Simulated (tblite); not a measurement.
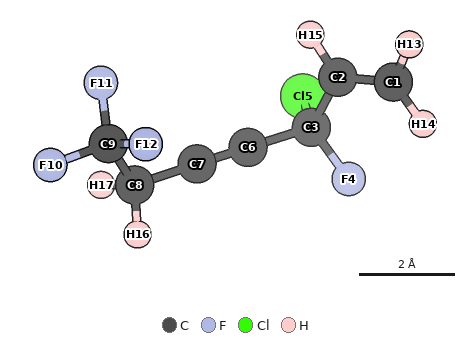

Fig. 1: The starting structure (ball-and-stick view, seen at a tilt; atoms are numbered from 1 in the order of the input). Bond lengths as drawn: C–C 1.20 to 1.51 Å, C–Cl 1.77 Å, C–F 1.35 to 1.36 Å and C–H 1.08 to 1.11 Å.

C7H5ClF4: geometry relaxation (part 1 of 2)

- system: C7H5ClF4
- method: GFN2-xTB geometry optimisation, gas phase (tblite 0.8.0)

### Input
```
{"job": {"kind": "relax", "xc": "GFN2-xTB", "basis": "xTB"}, "charge": 0, "multiplicity": 1}
C      3.315900     0.886300     0.154400
C      2.356500     0.110400    -0.396500
C      1.670600    -1.032900     0.309600
F      2.092700    -1.165500     1.581000
Cl     1.972400    -2.544800    -0.563800
C      0.204900    -0.795700     0.335600
C     -0.977000    -0.600100     0.364800
C     -2.427000    -0.373100     0.417000
C     -2.873300     0.783400    -0.451300
F     -4.225700     0.939900    -0.373000
F     -2.571300     0.592300    -1.755400
F     -2.321300     1.947700    -0.055900
H      3.759900     1.691600    -0.407100
H      3.648600     0.745200     1.176000
H      2.060200     0.301600    -1.414000
H     -2.743500    -0.191600     1.460300
H     -2.949700    -1.282700     0.087500
```

The first line tells a small driver script what to run in tblite; the rest is the geometry in Å.

Machine: 2 CPU threads, shared host.

Launched with:
```bash
OMP_NUM_THREADS=2 python <driver script> task.json out
```

### Log
```
step      E/eV     max force
  0   -1113.79013    1.878
  1   -1113.84985    1.839
  2   -1113.88296    1.734
  3   -1113.89116    1.208
  4   -1113.90569    0.206
  5   -1113.90858    0.132
  6   -1113.91236    0.172
  7   -1113.91464    0.112
  8   -1113.91665    0.092
  9   -1113.91764    0.068
 10   -1113.91845    0.076
 11   -1113.91929    0.091
 12   -1113.92004    0.063
 13   -1113.92050    0.054
 14   -1113.92079    0.051
 15   -1113.92108    0.050
 16   -1113.92140    0.045
 17   -1113.92174    0.047
 18   -1113.92211    0.047
 19   -1113.92256    0.060
 20   -1113.92303    0.059
 21   -1113.92336    0.033
 22   -1113.92356    0.033
 23   -1113.92373    0.038
 24   -1113.92397    0.047
 25   -1113.92424    0.045
 26   -1113.92448    0.033
 27   -1113.92466    0.030
 28   -1113.92486    0.050
 29   -1113.92507    0.050
 30   -1113.92525    0.028
 31   -1113.92536    0.024
 32   -1113.92544    0.021
 33   -1113.92553    0.028
 34   -1113.92565    0.031
 35   -1113.92577    0.028
 36   -1113.92586    0.025
 37   -1113.92594    0.023
 38   -1113.92602    0.023
 39   -1113.92611    0.022
 40   -1113.92619    0.023
 41   -1113.92626    0.024
 42   -1113.92633    0.019
 43   -1113.92641    0.022
 44   -1113.92649    0.022
 45   -1113.92660    0.029
 46   -1113.92677    0.043
 47   -1113.92699    0.040
 48   -1113.92722    0.037
 49   -1113.92741    0.032
 50   -1113.92754    0.036
 51   -1113.92765    0.038
 52   -1113.92776    0.024
 53   -1113.92785    0.020
 54   -1113.92792    0.022
 55   -1113.92800    0.029
 56   -1113.92809    0.025
 57   -1113.92817    0.018
 58   -1113.92824    0.016
 59   -1113.92829    0.024
 60   -1113.92835    0.024
 61   -1113.92839    0.012
 62   -1113.92842    0.011
 63   -1113.92843    0.008
```

### Trajectory as extended XYZ (Å, eV, eV/Å), 28 of the 64 frames kept, from step=0 to step=63
```
17
Properties=species:S:1:pos:R:3:forces:R:3 step=0 energy=-1113.79013
C     3.3159    0.8863    0.1544   -1.1990  -1.0350  -0.3350
C     2.3565    0.1104   -0.3965    1.3820   1.0410   0.7290
C     1.6706   -1.0329    0.3096   -1.1810   1.1590  -0.3360
F     2.0927   -1.1655    1.5810    0.3810  -0.1550   0.5320
Cl    1.9724   -2.5448   -0.5638    0.1590  -0.5550  -0.2530
C     0.2049   -0.7957    0.3356    0.6690  -0.0540  -0.1610
C    -0.9770   -0.6001    0.3648   -0.6630   0.1490   0.0470
C    -2.4270   -0.3731    0.4170    0.3630  -0.6310   0.4270
C    -2.8733    0.7834   -0.4513   -0.2320   0.1950  -0.1060
F    -4.2257    0.9399   -0.3730    0.7560   0.0000  -0.1480
F    -2.5713    0.5923   -1.7554   -0.1720   0.2650   0.6010
F    -2.3213    1.9477   -0.0559   -0.2470  -0.3300  -0.3490
H     3.7599    1.6916   -0.4071   -0.0380  -0.1110   0.0530
H     3.6486    0.7452    1.1760   -0.0660  -0.0020  -0.2400
H     2.0602    0.3016   -1.4140   -0.2130  -0.2150  -0.0270
H    -2.7435   -0.1916    1.4603    0.1920   0.1310  -0.3310
H    -2.9497   -1.2827    0.0875    0.1100   0.1480  -0.1020
17
Properties=species:S:1:pos:R:3:forces:R:3 step=2 energy=-1113.88296
C     3.3029    0.8751    0.1550    0.3620   0.3860   0.1650
C     2.3737    0.1239   -0.3900   -0.4940  -0.2710  -0.2610
C     1.6459   -1.0032    0.3037   -0.0610   0.2840   0.2280
F     2.1015   -1.1693    1.5918   -0.0620   0.0270  -0.2640
Cl    1.9764   -2.5579   -0.5700    0.0050   0.0130  -0.0110
C     0.1999   -0.7925    0.3314    1.4870  -0.1110  -0.1470
C    -0.9730   -0.5998    0.3657   -1.7100   0.2690   0.1050
C    -2.4199   -0.3873    0.4262    0.2620  -0.0170  -0.1100
C    -2.8773    0.7852   -0.4515    0.2260  -0.3430   0.2890
F    -4.2076    0.9401   -0.3768    0.0300   0.0200  -0.0350
F    -2.5755    0.5993   -1.7411   -0.0060   0.0940   0.0220
F    -2.3272    1.9405   -0.0649   -0.0060   0.0650  -0.1060
H     3.7572    1.6854   -0.4039   -0.0730  -0.2290   0.1150
H     3.6460    0.7448    1.1682   -0.0420  -0.0590  -0.0030
H     2.0555    0.2953   -1.4116   -0.0760  -0.1400   0.1040
H    -2.7384   -0.1878    1.4527    0.1190   0.0950   0.0150
H    -2.9471   -1.2798    0.0844    0.0390  -0.0810  -0.1050
17
Properties=species:S:1:pos:R:3:forces:R:3 step=5 energy=-1113.90858
C     3.3031    0.8772    0.1566    0.0170   0.0290   0.0510
C     2.3681    0.1242   -0.3912   -0.1300   0.0000  -0.0230
C     1.6437   -0.9916    0.3095   -0.0160   0.0450  -0.0050
F     2.1012   -1.1683    1.5851   -0.0100   0.0410  -0.0420
Cl    1.9770   -2.5583   -0.5710   -0.0190   0.0840   0.0120
C     0.2035   -0.7871    0.3268    0.0420   0.1090  -0.0560
C    -0.9815   -0.5988    0.3682   -0.0430  -0.0080   0.0340
C    -2.4171   -0.3905    0.4254   -0.0090  -0.0420   0.0050
C    -2.8712    0.7772   -0.4445    0.0450  -0.0060   0.0050
F    -4.2032    0.9398   -0.3777    0.0430  -0.0410   0.0300
F    -2.5757    0.6029   -1.7378    0.0400   0.0060   0.0120
F    -2.3278    1.9409   -0.0694    0.0340   0.0000  -0.0160
H     3.7564    1.6792   -0.4014    0.0250  -0.0600   0.0100
H     3.6443    0.7423    1.1688   -0.0390  -0.0520   0.0250
H     2.0505    0.2891   -1.4100   -0.0940  -0.0910   0.0030
H    -2.7330   -0.1839    1.4521    0.0810   0.0440   0.0150
H    -2.9453   -1.2826    0.0799    0.0320  -0.0570  -0.0630
17
Properties=species:S:1:pos:R:3:forces:R:3 step=7 energy=-1113.91464
C     3.2987    0.8755    0.1592    0.0700   0.0680   0.0260
C     2.3607    0.1291   -0.3902   -0.0860  -0.0250  -0.0670
C     1.6401   -0.9819    0.3109   -0.0250  -0.0620  -0.0800
F     2.1007   -1.1643    1.5797   -0.0150   0.0430   0.0900
Cl    1.9758   -2.5518   -0.5709   -0.0360   0.0920   0.0030
C     0.2027   -0.7743    0.3201    0.1060   0.0350   0.0070
C    -0.9828   -0.6001    0.3720   -0.0870  -0.0090   0.0050
C    -2.4170   -0.3959    0.4261    0.0260   0.0220  -0.0120
C    -2.8651    0.7738   -0.4415   -0.0240   0.0450  -0.0570
F    -4.1968    0.9360   -0.3754   -0.0140  -0.0340   0.0430
F    -2.5722    0.6051   -1.7349    0.0660  -0.0480  -0.0490
F    -2.3251    1.9405   -0.0729    0.0660  -0.0090   0.0540
H     3.7589    1.6721   -0.4000    0.0340  -0.0300   0.0120
H     3.6401    0.7365    1.1713   -0.0590  -0.0430   0.0050
H     2.0395    0.2785   -1.4099   -0.0580  -0.0130  -0.0080
H    -2.7236   -0.1785    1.4527    0.0130  -0.0210   0.0220
H    -2.9416   -1.2883    0.0727    0.0230  -0.0090   0.0060
17
Properties=species:S:1:pos:R:3:forces:R:3 step=9 energy=-1113.91764
C     3.2967    0.8753    0.1604   -0.0180  -0.0140  -0.0390
C     2.3545    0.1326   -0.3914    0.0410   0.0020  -0.0180
C     1.6378   -0.9802    0.3086    0.0020   0.0160   0.0200
F     2.0989   -1.1591    1.5808   -0.0370   0.0320   0.0430
Cl    1.9728   -2.5426   -0.5707   -0.0230   0.0140  -0.0270
C     0.2036   -0.7642    0.3169   -0.0180  -0.0090   0.0360
C    -0.9838   -0.6021    0.3742    0.0210  -0.0090  -0.0210
C    -2.4164   -0.3975    0.4257    0.0200   0.0260  -0.0070
C    -2.8623    0.7741   -0.4428    0.0060  -0.0110  -0.0100
F    -4.1942    0.9319   -0.3717    0.0050   0.0060  -0.0040
F    -2.5663    0.6035   -1.7361    0.0250  -0.0210  -0.0090
F    -2.3196    1.9396   -0.0717    0.0280  -0.0350   0.0270
H     3.7631    1.6671   -0.3989    0.0360  -0.0010   0.0140
H     3.6341    0.7304    1.1735   -0.0590  -0.0290  -0.0180
H     2.0294    0.2719   -1.4110   -0.0260   0.0400  -0.0160
H    -2.7174   -0.1769    1.4542   -0.0210  -0.0450  -0.0150
H    -2.9379   -1.2918    0.0691    0.0180   0.0380   0.0420
17
Properties=species:S:1:pos:R:3:forces:R:3 step=12 energy=-1113.92004
C     3.2949    0.8744    0.1569   -0.0050  -0.0210  -0.0180
C     2.3530    0.1337   -0.3963   -0.0070   0.0040  -0.0030
C     1.6367   -0.9765    0.3101    0.0080   0.0440   0.0370
F     2.0924   -1.1508    1.5868   -0.0060   0.0150  -0.0340
Cl    1.9673   -2.5342   -0.5741   -0.0050  -0.0230  -0.0020
C     0.2045   -0.7590    0.3200   -0.0140  -0.0150   0.0120
C    -0.9833   -0.6039    0.3727    0.0190   0.0200  -0.0060
C    -2.4135   -0.3959    0.4250   -0.0130  -0.0370   0.0190
C    -2.8591    0.7728   -0.4447    0.0320  -0.0250   0.0340
F    -4.1910    0.9303   -0.3705    0.0340   0.0270  -0.0460
F    -2.5590    0.5996   -1.7375   -0.0140   0.0150   0.0320
F    -2.3119    1.9342   -0.0674    0.0000  -0.0030  -0.0200
H     3.7714    1.6638   -0.3963    0.0240   0.0080   0.0040
H     3.6213    0.7221    1.1723   -0.0210  -0.0130  -0.0080
H     2.0192    0.2734   -1.4136    0.0060   0.0300  -0.0030
H    -2.7164   -0.1818    1.4535   -0.0160  -0.0010   0.0040
H    -2.9336   -1.2900    0.0723   -0.0230  -0.0260  -0.0020
17
Properties=species:S:1:pos:R:3:forces:R:3 step=14 energy=-1113.92079
C     3.2944    0.8733    0.1547    0.0220   0.0050   0.0020
C     2.3520    0.1344   -0.3985   -0.0230   0.0180  -0.0060
C     1.6361   -0.9720    0.3123   -0.0040  -0.0150  -0.0290
F     2.0900   -1.1469    1.5874    0.0240   0.0110  -0.0070
Cl    1.9651   -2.5327   -0.5755   -0.0050   0.0010   0.0230
C     0.2045   -0.7580    0.3217    0.0060  -0.0060   0.0020
C    -0.9830   -0.6033    0.3720   -0.0190   0.0110   0.0130
C    -2.4129   -0.3977    0.4258   -0.0210  -0.0270   0.0120
C    -2.8561    0.7707   -0.4434    0.0010   0.0080   0.0040
F    -4.1875    0.9314   -0.3729    0.0060   0.0190  -0.0230
F    -2.5570    0.5991   -1.7360    0.0110  -0.0050   0.0040
F    -2.3090    1.9320   -0.0671    0.0180   0.0100   0.0000
H     3.7758    1.6626   -0.3948    0.0130   0.0000   0.0020
H     3.6152    0.7182    1.1712    0.0000  -0.0070   0.0010
H     2.0157    0.2756   -1.4146    0.0090   0.0180  -0.0070
H    -2.7169   -0.1837    1.4535   -0.0130   0.0020   0.0220
H    -2.9334   -1.2910    0.0732   -0.0260  -0.0420  -0.0110
17
Properties=species:S:1:pos:R:3:forces:R:3 step=16 energy=-1113.92140
C     3.2952    0.8723    0.1529    0.0090   0.0110   0.0090
C     2.3499    0.1367   -0.4002   -0.0010   0.0190  -0.0070
C     1.6356   -0.9695    0.3121   -0.0140  -0.0180  -0.0380
F     2.0902   -1.1430    1.5867    0.0320   0.0080  -0.0010
Cl    1.9631   -2.5318   -0.5746   -0.0010   0.0080   0.0240
C     0.2039   -0.7578    0.3233   -0.0110   0.0030  -0.0040
C    -0.9835   -0.6021    0.3725   -0.0310  -0.0170   0.0240
C    -2.4144   -0.4013    0.4275   -0.0180   0.0110  -0.0040
C    -2.8536    0.7695   -0.4419   -0.0200   0.0140  -0.0200
F    -4.1845    0.9341   -0.3768   -0.0180   0.0160   0.0050
F    -2.5547    0.5984   -1.7343    0.0370  -0.0220  -0.0130
F    -2.3054    1.9310   -0.0671    0.0240  -0.0110   0.0190
H     3.7801    1.6619   -0.3936    0.0030  -0.0100   0.0020
H     3.6109    0.7147    1.1704    0.0170  -0.0030   0.0020
H     2.0140    0.2790   -1.4161    0.0040   0.0120  -0.0110
H    -2.7185   -0.1850    1.4552   -0.0110  -0.0140   0.0070
H    -2.9355   -1.2950    0.0731   -0.0020  -0.0050   0.0050
17
Properties=species:S:1:pos:R:3:forces:R:3 step=19 energy=-1113.92256
C     3.2969    0.8712    0.1503   -0.0320  -0.0110   0.0080
C     2.3461    0.1434   -0.4050    0.0150  -0.0120   0.0000
C     1.6329   -0.9659    0.3080   -0.0120   0.0500   0.0300
F     2.0947   -1.1334    1.5837   -0.0010   0.0070  -0.0420
Cl    1.9589   -2.5290   -0.5695    0.0100  -0.0100  -0.0040
C     0.2000   -0.7570    0.3261   -0.0320   0.0150  -0.0100
C    -0.9881   -0.6032    0.3773    0.0040  -0.0410   0.0180
C    -2.4205   -0.4062    0.4300   -0.0010   0.0220  -0.0040
C    -2.8511    0.7685   -0.4418    0.0050  -0.0210   0.0000
F    -4.1809    0.9425   -0.3843    0.0020   0.0160   0.0010
F    -2.5440    0.5933   -1.7325    0.0180  -0.0100   0.0100
F    -2.2946    1.9260   -0.0638   -0.0030  -0.0390   0.0070
H     3.7900    1.6592   -0.3909   -0.0090  -0.0110   0.0000
H     3.6051    0.7071    1.1692    0.0380   0.0040  -0.0020
H     2.0112    0.2886   -1.4210    0.0030   0.0060   0.0000
H    -2.7242   -0.1908    1.4588   -0.0190  -0.0130  -0.0250
H    -2.9395   -1.3023    0.0745    0.0150   0.0480   0.0120
17
Properties=species:S:1:pos:R:3:forces:R:3 step=21 energy=-1113.92336
C     3.2966    0.8703    0.1497   -0.0130  -0.0100   0.0020
C     2.3440    0.1474   -0.4087   -0.0020  -0.0130   0.0040
C     1.6295   -0.9601    0.3060    0.0020   0.0200   0.0190
F     2.0985   -1.1260    1.5788   -0.0270   0.0110  -0.0130
Cl    1.9567   -2.5275   -0.5657    0.0030   0.0020  -0.0180
C     0.1958   -0.7552    0.3271    0.0000   0.0180  -0.0040
C    -0.9927   -0.6073    0.3826    0.0160  -0.0230   0.0030
C    -2.4249   -0.4081    0.4315    0.0080  -0.0090   0.0120
C    -2.8494    0.7666   -0.4421    0.0240  -0.0170   0.0150
F    -4.1783    0.9497   -0.3894    0.0250   0.0000  -0.0140
F    -2.5345    0.5885   -1.7307   -0.0100  -0.0020   0.0130
F    -2.2868    1.9197   -0.0607   -0.0040  -0.0080   0.0010
H     3.7959    1.6560   -0.3889   -0.0140  -0.0030  -0.0060
H     3.6044    0.7020    1.1682    0.0310   0.0050  -0.0060
H     2.0094    0.2958   -1.4245    0.0040   0.0020   0.0060
H    -2.7299   -0.1958    1.4598   -0.0310   0.0080  -0.0080
H    -2.9414   -1.3041    0.0761   -0.0120   0.0200  -0.0090
17
Properties=species:S:1:pos:R:3:forces:R:3 step=23 energy=-1113.92373
C     3.2959    0.8697    0.1499    0.0170   0.0030  -0.0020
C     2.3431    0.1482   -0.4098   -0.0030   0.0040   0.0040
C     1.6279   -0.9566    0.3061    0.0050  -0.0250  -0.0180
F     2.0984   -1.1228    1.5765   -0.0210   0.0070   0.0310
Cl    1.9562   -2.5268   -0.5655   -0.0050   0.0170  -0.0130
C     0.1946   -0.7532    0.3269    0.0150   0.0110   0.0000
C    -0.9942   -0.6104    0.3851   -0.0020  -0.0080   0.0050
C    -2.4258   -0.4093    0.4327    0.0000  -0.0140   0.0100
C    -2.8474    0.7649   -0.4414    0.0130   0.0060   0.0030
F    -4.1758    0.9522   -0.3918    0.0140  -0.0130  -0.0060
F    -2.5315    0.5866   -1.7294   -0.0010  -0.0090  -0.0030
F    -2.2841    1.9168   -0.0594    0.0130   0.0140   0.0080
H     3.7968    1.6544   -0.3885   -0.0140   0.0030  -0.0100
H     3.6065    0.7005    1.1674    0.0180   0.0010  -0.0070
H     2.0089    0.2981   -1.4253    0.0010   0.0020   0.0040
H    -2.7338   -0.1969    1.4596   -0.0260   0.0110   0.0090
H    -2.9427   -1.3034    0.0760   -0.0240  -0.0090  -0.0150
17
Properties=species:S:1:pos:R:3:forces:R:3 step=26 energy=-1113.92448
C     3.2971    0.8680    0.1489    0.0290   0.0080  -0.0130
C     2.3411    0.1514   -0.4117    0.0140   0.0110   0.0090
C     1.6255   -0.9524    0.3040   -0.0070  -0.0050   0.0000
F     2.0946   -1.1136    1.5759   -0.0110  -0.0180   0.0250
Cl    1.9534   -2.5220   -0.5666   -0.0050   0.0100  -0.0040
C     0.1927   -0.7473    0.3271   -0.0180  -0.0130  -0.0060
C    -0.9976   -0.6188    0.3918   -0.0180   0.0070   0.0170
C    -2.4293   -0.4142    0.4370   -0.0180   0.0030  -0.0110
C    -2.8406    0.7620   -0.4396   -0.0060   0.0110  -0.0090
F    -4.1681    0.9564   -0.3986   -0.0080  -0.0120   0.0180
F    -2.5230    0.5803   -1.7267    0.0310   0.0000  -0.0030
F    -2.2744    1.9118   -0.0551    0.0190   0.0030  -0.0060
H     3.7983    1.6519   -0.3896   -0.0010   0.0200  -0.0180
H     3.6129    0.6963    1.1644    0.0020  -0.0040  -0.0080
H     2.0076    0.3053   -1.4268   -0.0050  -0.0010   0.0110
H    -2.7472   -0.1990    1.4608    0.0090  -0.0070  -0.0010
H    -2.9500   -1.3040    0.0739   -0.0070  -0.0130  -0.0020
17
Properties=species:S:1:pos:R:3:forces:R:3 step=28 energy=-1113.92486
C     3.3000    0.8676    0.1472    0.0040  -0.0010  -0.0120
C     2.3410    0.1538   -0.4120    0.0030  -0.0040   0.0130
C     1.6240   -0.9508    0.3030   -0.0130   0.0340   0.0340
F     2.0915   -1.1101    1.5775   -0.0160  -0.0230  -0.0170
Cl    1.9514   -2.5185   -0.5675    0.0000  -0.0010  -0.0010
C     0.1903   -0.7454    0.3270   -0.0220  -0.0170  -0.0070
C    -1.0005   -0.6224    0.3965   -0.0030   0.0070   0.0090
C    -2.4326   -0.4166    0.4384   -0.0060   0.0010  -0.0070
C    -2.8375    0.7614   -0.4394    0.0020  -0.0120   0.0020
F    -4.1646    0.9578   -0.4009    0.0010   0.0060   0.0070
F    -2.5162    0.5770   -1.7255    0.0200   0.0140   0.0100
F    -2.2677    1.9093   -0.0532    0.0000  -0.0130  -0.0180
H     3.7993    1.6523   -0.3916    0.0070   0.0180  -0.0150
H     3.6162    0.6937    1.1622    0.0090   0.0010  -0.0080
H     2.0066    0.3093   -1.4269   -0.0060  -0.0020   0.0180
H    -2.7536   -0.2009    1.4615    0.0150  -0.0110  -0.0110
H    -2.9546   -1.3054    0.0729    0.0050   0.0030   0.0050
17
Properties=species:S:1:pos:R:3:forces:R:3 step=30 energy=-1113.92525
C     3.3037    0.8677    0.1448   -0.0140  -0.0010  -0.0040
C     2.3412    0.1560   -0.4110   -0.0170  -0.0040   0.0110
C     1.6213   -0.9472    0.3040   -0.0070   0.0180   0.0200
F     2.0869   -1.1089    1.5788   -0.0130  -0.0150  -0.0200
Cl    1.9495   -2.5150   -0.5687    0.0000   0.0030   0.0050
C     0.1868   -0.7447    0.3260   -0.0030  -0.0070   0.0020
C    -1.0041   -0.6255    0.4019    0.0110   0.0020  -0.0090
C    -2.4360   -0.4191    0.4392    0.0090  -0.0050   0.0040
C    -2.8343    0.7602   -0.4392    0.0060  -0.0150   0.0040
F    -4.1612    0.9589   -0.4022    0.0090   0.0190  -0.0130
F    -2.5080    0.5749   -1.7239   -0.0020   0.0110   0.0040
F    -2.2612    1.9064   -0.0527   -0.0110  -0.0110  -0.0070
H     3.8001    1.6542   -0.3950    0.0100  -0.0020  -0.0040
H     3.6209    0.6916    1.1592    0.0180   0.0110  -0.0100
H     2.0050    0.3125   -1.4251   -0.0110   0.0000   0.0140
H    -2.7588   -0.2031    1.4613    0.0050  -0.0100  -0.0020
H    -2.9588   -1.3066    0.0718    0.0090   0.0060   0.0050
```

Timing: the GFN2-xTB geometry optimisation behind this (17 atoms in its input) took 1.6 s on 2 threads of Intel Xeon at 2.5 GHz, with a peak memory of 0.18 GiB. The machine was shared with other jobs, which can slow a run.
